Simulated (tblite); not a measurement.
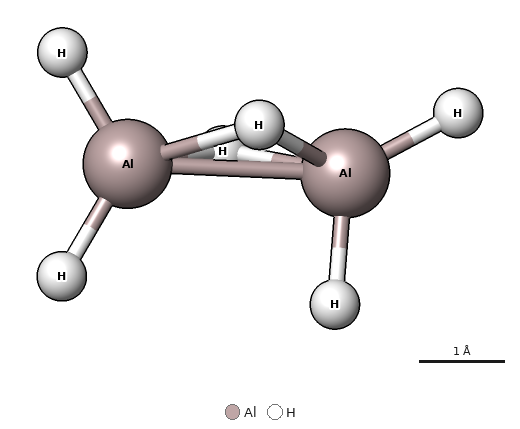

The structure (ball-and-stick view, seen at a tilt). Sticks mark near contacts. Bond lengths as drawn: Al–Al 2.62 Å and Al–H 1.53 to 1.86 Å.

# Run report: Al$_{2}$H$_{6}$, relaxed scan

- system: Al$_{2}$H$_{6}$
- method: GFN2-xTB relaxed scan under a harmonic restraint, gas phase (tblite 0.8.0)

**What the program printed**
```
point  coordinate     E/eV
  0     -0.184     -141.80118
  1     -0.335     -141.83801
  2     -0.489     -141.87607
  3     -0.641     -141.90376
  4     -0.793     -141.92486
  5     -0.944     -141.93643
  6     -1.094     -141.93845
  7     -1.245     -141.92927
```

This output came from the following input.

**Input**
```
{"job": {"xc": "GFN2-xTB", "basis": "xTB", "coordinate": [["d", [3, 4], 1], ["d", [1, 4], -1]], "kind": "drive"}, "charge": 0, "multiplicity": 1}
Al    -0.616988     0.719678    -0.859711
H     -0.001641     1.132860    -2.194067
H     -0.099117    -1.054805    -0.702562
H     -2.076490     1.192756    -0.517920
Al     0.680764    -0.743217     0.876951
H      1.958656    -1.520252     1.286912
H     -0.597676    -0.640488     1.781940
H      0.794452     0.949805     0.325661
```

The first line tells a small driver script what to run in tblite; the rest is the geometry in Å.

Launch command:
```bash
OMP_NUM_THREADS=1 python <driver script> task.json out
```

**Summary**

```json
{"quantity": "outcome", "value": "converged"}
{"quantity": "hardware", "value": "1 CPU thread, shared host"}
{"quantity": "peak memory", "value": "0.18 GiB"}
```

Cost: the tblite run behind this (8 atoms in its input) took 0.35 s on one thread of Arm Neoverse V2. The machine was shared with other jobs.
